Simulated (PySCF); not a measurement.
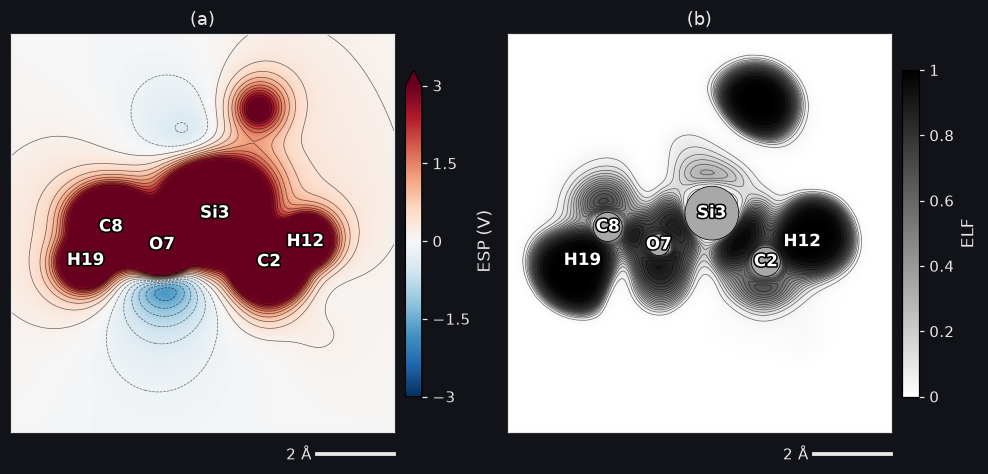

Figure. C4H11FO2Si (SMILES CC[Si](F)(OC)OC). (a) molecular electrostatic potential; (b) electron localisation function on the plane of atoms Si3, O7 and C8. Grey discs cover the atomic cores in the ELF map.

Geometry: GFN2-xTB.

The calculation used PBE0/pcSseg-1, SCF density, gas phase, non-relativistic (PySCF 2.14.0).

```xyz
19

C    -2.2426   -0.5689   -0.7190
C    -1.5774   -0.4656    0.6524
Si    0.2836   -0.1474    0.5733
F     0.8336    0.0141    2.0973
O     0.7664    1.1863   -0.2095
C     0.4972    2.5334    0.0874
O     0.9525   -1.4276   -0.1264
C     2.2973   -1.6806   -0.4523
H    -2.0937    0.3448   -1.2896
H    -3.3126   -0.7399   -0.6151
H    -1.8124   -1.3922   -1.2819
H    -2.0505    0.3395    1.2178
H    -1.7735   -1.3824    1.2077
H     0.7815    2.7669    1.1148
H    -0.5648    2.7498   -0.0450
H     1.0803    3.1441   -0.6020
H     2.6888   -0.8952   -1.0996
H     2.9037   -1.7309    0.4533
H     2.3326   -2.6389   -0.9707
```

Interpret the plot.

Answer. The plane passes through C, Si, O and H nuclei.
C–O (1.41 Å): the ELF peaks at about 0.90 between the atoms: a polar covalent bond.
Si–O (1.60 Å): the ELF peaks at about 0.85 between the atoms (a polar covalent bond).
C–Si (1.89 Å): the ELF peaks at about 0.95 between the atoms: a covalent bond.
C–H (1.09 Å): the ELF climbs to about 1 towards the hydrogen, as it does in any bond to H (a covalent bond by its length).
The ELF also peaks beside O7, away from the bonds: lone-pair regions.
Outside the dense part of the molecule the potential is most negative (−1.7 V) near O7.

Timing: the PBE0/pcSseg-1 NMR shielding run behind this (19 atoms in its input) took 48 s of wall time on one thread of Arm Neoverse V1, with a peak memory of 0.88 GiB. The host was shared with other jobs.
